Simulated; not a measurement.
# Transmission: linear Tc chain; S set into the chain

The transmission of a linear Tc chain; S set into the chain, at zero bias (RPBE). The grey steps count the channels that the perfect lead has open at each energy, the most that could pass. Both spins are treated alike.

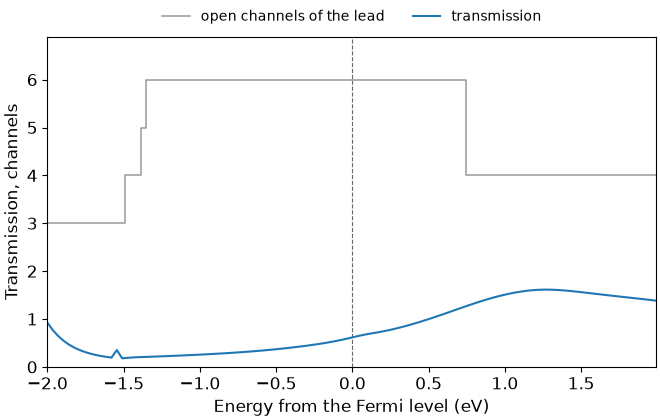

At the Fermi level the lead offers six channels for each spin, of which 0.613 gets through. That makes a conductance of 0.613 G₀ (G₀ = 2e²/h). The leads are straight, evenly spaced chains, which a free chain of such atoms needn't be.

Values given without a source come from calculations.

Measured cost: 73 s on 4 threads of Arm Neoverse V2, shared host (SCF, transmission and DOS, RPBE, Tc12S, 13 atoms, k-mesh 1×1×5, cutoff 500 eV).
